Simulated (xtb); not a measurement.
Run report: C3H8Zn, energy and gradient calculation

The run: energy and gradient calculation of C3H8Zn, multiplicity 3, SMILES C[CH2][Zn][CH3]. Method and program: GFN0-xTB (xtb 6.7.1).

The geometry is that of the parent species in another charge or spin state. The geometry comes from this level: PBE0-D4/def2-TZVP.

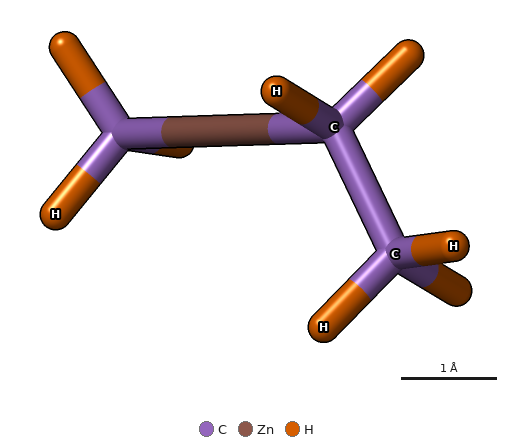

**Figure 1.** The structure as given in the input (stick view, seen at a tilt). Sticks mark near contacts.

Results in brief

- outcome: converged
- electrons treated: 22
- total energy: −11.429611 hartree
- dispersion energy: −0.002274 hartree
- basis functions: 32
- largest force: 4.663 eV/Å
- dipole moment: 2.55 D
- hardware: 1 thread of AMD EPYC (Zen 3), 64 GiB of memory available, shared host
- peak memory: 0.069 GiB

The input (mol.xyz)
```
12

C     -1.27190000     1.54400000     0.65470000
C     -0.64700000     0.23230000     1.13030000
Zn     0.50580000    -0.66730000    -0.16810000
C      1.65130000    -1.56080000    -1.46090000
H     -1.89850000     1.40150000    -0.23020000
H     -1.90620000     1.99890000     1.42360000
H     -0.51340000     2.28580000     0.38930000
H     -0.05880000     0.40700000     2.03870000
H     -1.43460000    -0.47100000     1.42490000
H      2.35430000    -0.85810000    -1.91650000
H      1.06210000    -2.01150000    -2.26420000
H      2.23380000    -2.35590000    -0.98770000
```

File xcontrol
```
$chrg 0
$spin 2
$end
```

Run as:
```bash
xtb mol.xyz --grad --gfn0 --json --input xcontrol > out.txt
```

Output
```
* xtb version 6.7.1
   ID    Z sym.   atoms
    1    6 C      1, 2, 4
    2   30 Zn     3
    3    1 H      5-12

           -------------------------------------------------
          |                Calculation Setup                |
           -------------------------------------------------

          program call               : xtb mol.xyz --grad --gfn0 --json --input xcontrol
          coordinate file            : mol.xyz
          omp threads                :                     1

########################################################################
[WARNING] Please study the warnings concerning your input carefully
-1- prog_main_parseArguments: The use of '--gfn0' is discouraged, please use '--gfn 0' next time
########################################################################

           -------------------------------------------------
          |                 G F N 0 - x T B                 |
           -------------------------------------------------

      * Hamiltonian:
        H0-scaling (s, p, d)           2.000000    2.486800    2.270000
        zeta-weighting                 1.000000
      * Dispersion:
        s8                             2.850000
        a1                             0.800000
        a2                             4.600000
        s9                             0.000000
      * Repulsion:
        kExp                           1.500000
        rExp                           1.000000
      * Coulomb:
        alpha                          0.000000
        third order                    atomic
        anisotropic                    false
      * Polar bond correction:
        rad-shift                      0.053700
        strength                      -0.012900
        en-exp                         3.484700
        en-scale                       0.509700

          ...................................................
          :                      SETUP                      :
          :.................................................:
          :  # basis functions                  32          :
          :  # atomic orbitals                  32          :
          :  # shells                           24          :
          :  # electrons                        22          :
          :  electronic temp.          300.0000000     K    :
          :  accuracy                    1.0000000          :
          :  -> integral cutoff          0.2500000E+02      :
          :  -> integral neglect         0.1000000E-07      :
          ...................................................
  Checking positiv definite overlap ...  done.

         #    Occupation            Energy/Eh            Energy/eV
      -------------------------------------------------------------
         1        2.0000           -0.6324704             -17.2104
       ...           ...                  ...                  ...
         6        2.0000           -0.5291303             -14.3984
         7        2.0000           -0.5290010             -14.3948
         8        2.0000           -0.5078057             -13.8181
         9        2.0000           -0.4977114             -13.5434
        10        2.0000           -0.4536051             -12.3432
        11        1.0000           -0.4078679             -11.0987
        12        1.0000           -0.2254429              -6.1346 (HOMO)
        13                         -0.1737120              -4.7269 (LUMO)
        14                         -0.1456238              -3.9626
        15                         -0.1418222              -3.8592
        16                         -0.1192849              -3.2459
        17                         -0.1063820              -2.8948
       ...                                ...                  ...
        32                          1.3741577              37.3927
      -------------------------------------------------------------
                  HL-Gap            0.0517308 Eh            1.4077 eV
             Fermi-level            0.0000000 Eh            0.0000 eV

 EHT (total)                   0 d,  0 h,  0 min,  0.002 sec
 EHT setup                      ...        0 min,  0.000 sec (  3.806%)
 Coordination number            ...        0 min,  0.000 sec (  2.182%)
 EEQ model density              ...        0 min,  0.000 sec (  1.725%)
 D4 Dispersion                  ...        0 min,  0.000 sec (  6.209%)
 Integral evaluation            ...        0 min,  0.001 sec ( 24.426%)
 Cholesky factorization         ...        0 min,  0.000 sec (  1.187%)
 Zeroth order Hamiltonian       ...        0 min,  0.000 sec ( 12.444%)
 Gradient calculation           ...        0 min,  0.001 sec ( 40.531%)

         :::::::::::::::::::::::::::::::::::::::::::::::::::::
         ::                     SUMMARY                     ::
         :::::::::::::::::::::::::::::::::::::::::::::::::::::
         :: total energy             -11.429610761662 Eh    ::
         :: gradient norm              0.119078481545 Eh/a0 ::
         :: HOMO-LUMO gap              1.407667120587 eV    ::
         ::.................................................::
         :: H0 energy                -11.557927086665 Eh    ::
         :: repulsion energy           0.171054276291 Eh    ::
         :: electrostat energy        -0.040464346498 Eh    ::
         :: -> Gsolv                   0.000000000000 Eh    ::
         ::    -> Gsasa                0.000000000000 Eh    ::
         ::    -> Gshift               0.000000000000 Eh    ::
         :: dispersion energy         -0.002273604790 Eh    ::
         :: short-range corr.          0.000000000000 Eh    ::
         :: add. restraining           0.000000000000 Eh    ::
         :: total charge              -0.000000000000 e     ::
         :::::::::::::::::::::::::::::::::::::::::::::::::::::

           -------------------------------------------------
          |                Property Printout                |
           -------------------------------------------------

    * Orbital Energies and Occupations

         #    Occupation            Energy/Eh            Energy/eV
      -------------------------------------------------------------
         1        2.0000           -0.6324704             -17.2104
         2        2.0000           -0.6221472             -16.9295
         3        2.0000           -0.6042373             -16.4421
         4        2.0000           -0.5512372             -14.9999
         5        2.0000           -0.5349627             -14.5571
         6        2.0000           -0.5291303             -14.3984
         7        2.0000           -0.5290010             -14.3948
         8        2.0000           -0.5078057             -13.8181
         9        2.0000           -0.4977114             -13.5434
        10        2.0000           -0.4536051             -12.3432
        11        1.0000           -0.4078679             -11.0987
        12        1.0000           -0.2254429              -6.1346 (HOMO)
        13                         -0.1737120              -4.7269 (LUMO)
        14                         -0.1456238              -3.9626
        15                         -0.1418222              -3.8592
        16                         -0.1192849              -3.2459
        17                         -0.1063820              -2.8948
        18                         -0.0984276              -2.6784
        19                         -0.0800610              -2.1786
        20                         -0.0725926              -1.9753
        21                          0.0291003               0.7919
        22                          0.0487959               1.3278
        23                          0.0672909               1.8311
       ...                                ...                  ...
        32                          1.3741577              37.3927
      -------------------------------------------------------------
                  HL-Gap            0.0517308 Eh            1.4077 eV
             Fermi-level            0.0000000 Eh            0.0000 eV

     #   Z          covCN         q      C6AA      α(0)
     1   6 C        3.760    -0.383    32.211     8.188
     2   6 C        3.663     0.001    23.252     6.994
     3  30 Zn       1.697    -0.195   122.395    21.715
     4   6 C        3.615    -0.214    28.206     7.743
     5   1 H        0.924     0.132     1.520     1.928
     6   1 H        0.924     0.114     1.661     2.016
     7   1 H        0.924     0.132     1.521     1.929
     8   1 H        0.924     0.062     2.173     2.305
     9   1 H        0.924     0.062     2.172     2.305
    10   1 H        0.924     0.096     1.823     2.111
    11   1 H        0.924     0.096     1.823     2.111
    12   1 H        0.924     0.096     1.824     2.112

 Mol. C6AA /au·bohr⁶  :       1395.969841
 Mol. C8AA /au·bohr⁸  :      47635.609988
 Mol. α(0) /au        :         61.457664

Wiberg/Mayer (AO) data.
largest (>0.10) Wiberg bond orders for each atom

 ---------------------------------------------------------------------------
     #   Z sym  total        # sym  WBO       # sym  WBO       # sym  WBO
 ---------------------------------------------------------------------------
     1   6 C    3.973 --     2 C    1.050     7 H    0.963     5 H    0.963
                             6 H    0.944
     2   6 C    3.491 --     1 C    1.050     8 H    0.930     9 H    0.930
                             3 Zn   0.384     4 C    0.149
     3  30 Zn   1.336 --     4 C    0.551     2 C    0.384
     4   6 C    3.550 --    11 H    0.938    10 H    0.938    12 H    0.938
                             3 Zn   0.551     2 C    0.149
     5   1 H    0.981 --     1 C    0.963
     6   1 H    0.965 --     1 C    0.944
     7   1 H    0.981 --     1 C    0.963
     8   1 H    1.014 --     2 C    0.930
     9   1 H    1.014 --     2 C    0.930
    10   1 H    1.007 --     4 C    0.938
    11   1 H    1.008 --     4 C    0.938
    12   1 H    1.012 --     4 C    0.938
 ---------------------------------------------------------------------------

Topologies differ in total number of bonds
Writing topology from bond orders to xtbtopo.mol

 dipole moment from electron density (au)
     X       Y       Z
  -0.6169   0.6433   0.4608  total (Debye):    2.550

           -------------------------------------------------
          | TOTAL ENERGY              -11.429610761662 Eh   |
          | GRADIENT NORM               0.119078481545 Eh/α |
          | HOMO-LUMO GAP               1.407667120587 eV   |
           -------------------------------------------------

------------------------------------------------------------------------
------------------------------------------------------------------------
 total:
 *  cpu-time:     0 d,  0 h,  0 min,  0.014 sec
 * ratio c/w:     1.000 speedup
 SCF:
 *  cpu-time:     0 d,  0 h,  0 min,  0.002 sec
 * ratio c/w:     0.999 speedup
```
